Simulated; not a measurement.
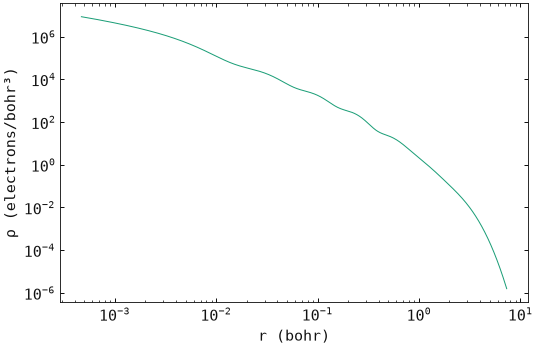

Hs with charge +0.875 in the configuration [Ar] 3d10 4s1.125 4p6 4d10 4f14 5s2 5p6 5d10 5f14 6s2 6p6 6d6 7s2 (4s: 1 up, 0.125 down, 6d: 5 up, 1 down). The calculation used the in-house radial solver at this level: scalar-relativistic Kohn-Sham, r2SCAN, spin-polarised, spherical densities, finite nucleus.

The plot shows the electron density ρ(r) on a logarithmic scale.

What does the plot show?

The density falls from 8.5×10⁶ electrons/bohr³ at the inner end (r = 0.00047 bohr) to 0.001 at r = 4.27 bohr, a common measure of the size of an atom or ion. The steps in the slope mark the shells; the radial density has its minima at 0.013, 0.059, 0.16 and 0.43 bohr.

Run time: the run behind this needed 0.61 s on one thread (processor not recorded).
